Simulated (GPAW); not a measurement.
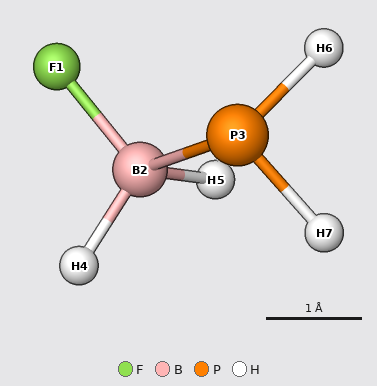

Fig. 1: The structure as given in the input (ball-and-stick view, seen at a tilt; atoms are numbered from 1 in the order of the input). Bond lengths as drawn: B–F 1.42 Å, B–H 1.21 Å, B–P 2.02 Å and H–P 1.38 Å.

# Calculation of the molecule and its ions, with input and output: BPH4F (charge −1)

System: BPH4F, charge −1, SMILES F[BH2-]P.
Method: PBE/real-space grid, scalar-relativistic datasets (GPAW 26.7.0).

The geometry comes from this level: GFN2-xTB.

### Input (mol_ipea.py)
```python
from ase.io import read
from gpaw import GPAW

mol = read("mol.xyz")
mol.center(vacuum=5.5)

energies = {}
for name, charge, unpaired in [("start", -1, 0), ("oxidised", 0, 1)]:
    mol.set_initial_magnetic_moments([unpaired / len(mol)] * len(mol))
    gpaw_calc = GPAW(mode="fd",
                     symmetry="off",
                     xc="PBE",
                     charge=charge,
                     occupations={"name": "fermi-dirac", "width": 0.0, "fixmagmom": unpaired > 0},
                     h=0.25,
                     maxiter=100,
                     txt=f'{name}.txt')
    mol.calc = gpaw_calc
    energies[name] = mol.get_potential_energy()
    print(f'{name:10} {energies[name]:12.5f} eV')

ip = energies["oxidised"] - energies["start"]
print(f"Vertical IP             {ip:.3f} eV")
```

### File mol.xyz
```
7

F     -1.738560    -0.717540     0.312240
B     -0.596340    -0.303470    -0.416790
P      0.980010    -0.156390     0.845530
H     -0.305490    -1.148250    -1.237630
H     -0.797480     0.785350    -0.907670
H      0.647050     1.042340     1.450960
H      1.810810     0.497950    -0.046640
```

Launch command:
```bash
python3 -u mol_ipea.py | tee mol_ipea.out
```

### What the program printed
```
start         -32.30646 eV
oxidised      -29.15833 eV
Vertical IP             3.148 eV
```

### Results in brief

| quantity | value |
| --- | --- |
| outcome | converged |
| ionisation energy | 3.15 eV |
| hardware | 1 thread of Arm Neoverse V1, 24 GiB of memory available, shared host |
| wall time | 43 s |
| peak memory | 0.64 GiB |

### Notes

On so coarse a grid the energy depends on the position of the molecule, which gives spurious forces.
